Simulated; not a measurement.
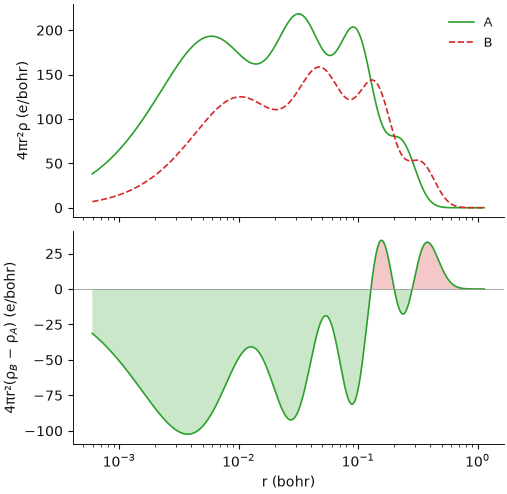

Two nuclei with the same 40 electrons, [Kr] 4d4 (4d3/2: 4), were computed: Mt⁶⁹⁺; Po⁴⁴⁺. Computed with the in-house radial solver: Dirac Kohn-Sham, PBE, spin-unpolarised, spherical densities, point nucleus.

The plot shows both radial densities and the radial density of run B less that of run A; on the logarithmic r axis, areas aren't charges.

Assign A and B and describe the change of the density.

A is Mt⁶⁹⁺; B is Po⁴⁴⁺. B holds 7.9 electrons more than A where the difference is positive (most at r = 0.16 bohr) and 7.9 electrons fewer where it is negative (most at r = 0.0038 bohr), with no net change. The larger nuclear charge draws every shell in.

Timing: two timed runs behind this took 0.12 s of wall time each, on one thread (processor not recorded).
